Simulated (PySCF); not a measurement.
# C4H7FO2S: what the fields show

Input

```
{"job": {"kind": "nmr", "xc": "PBE0", "basis": "pcSseg-1", "every": 1, "pop": false}, "charge": 0, "multiplicity": 1}
C      2.004750    -1.392597     0.620488
S      0.633937    -1.100861    -0.587320
O     -0.481490    -1.645621     0.218279
C      0.513632     0.671962    -0.037074
F      1.609226     1.187396     0.562498
C     -0.557420     1.429347    -0.196169
C     -1.807718     1.038277    -0.924820
O     -1.723157    -0.147770    -1.659739
H      2.215051    -2.457993     0.602531
H      2.896932    -0.835905     0.356692
H      1.633165    -1.111634     1.597797
H     -0.562721     2.426961     0.224201
H     -2.636949     1.003071    -0.201130
H     -2.034272     1.831490    -1.647178
H     -1.709449    -0.895830    -1.037930
```

Launched as:

```sh
OMP_NUM_THREADS=1 python ens_run.py task.json out
```

Geometry: GFN2-xTB, coordinate held.

Theory: PBE0/pcSseg-1, SCF density, gas phase, non-relativistic in PySCF.

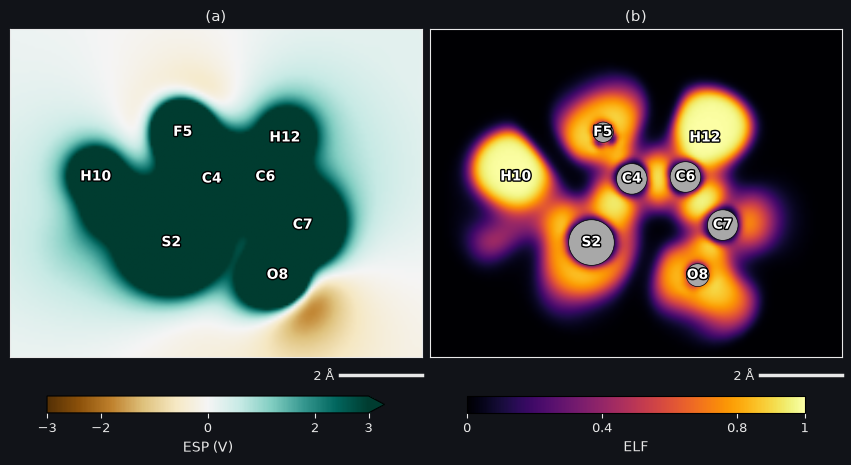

Figure 1. (a) electrostatic potential; (b) ELF on the plane of atoms C7, C6 and H12. Grey discs cover the atomic cores in the ELF map.

Interpret the plot.

Answer. Atoms in the plane: S, C, F, O and H. C–C (1.32 Å): the ELF peaks at about 0.90 between the atoms: a short, multiple covalent bond. C–F (1.35 Å): the ELF peaks at about 0.85 between the atoms (a shared but strongly polarised pair). C–O (1.40 Å): the ELF peaks at about 0.90 between the atoms (a polar covalent bond). C–S (1.86 Å): the ELF peaks at about 0.95 between the atoms, as expected for localised, covalent bonding. C–C (1.50 Å): the ELF peaks at about 0.95 between the atoms (a covalent bond). The ELF also peaks beside O8, S2 and F5, away from the bonds: lone-pair regions. In this plane, outside the dense part of the molecule, the potential is most negative (−1.7 V) near O8.

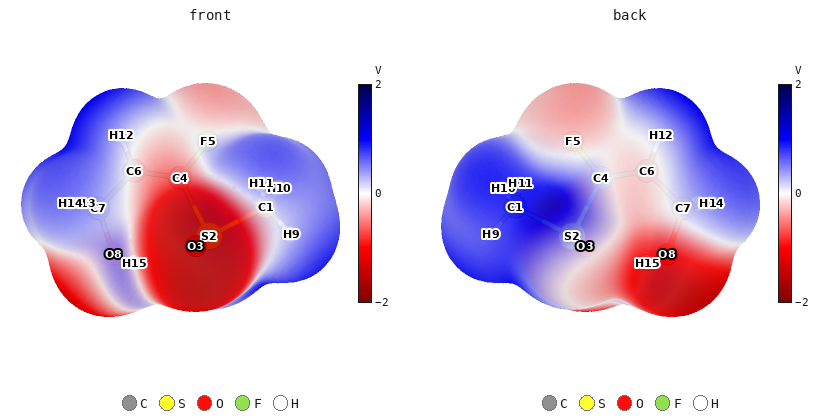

Figure 2. The electrostatic potential painted on the density surface at 0.001 e/bohr³, seen from the front and from behind; red is negative and blue positive.

Describe the electrostatic potential map.

Answer. The most negative region (about −1.5 V) lies over O3, the most positive (about +1.1 V) over S2 and H10. O3 is a likely acceptor of a hydrogen bond.

What dipole moment does the calculation give?

Answer. Its dipole moment is 2.13 D.

Timing: the PBE0/pcSseg-1 NMR shielding run behind this (15 atoms in its input) took 27 s of wall time on one thread of AMD EPYC 7B13, with a peak memory of 0.81 GiB. The host was shared, so the time is rough.
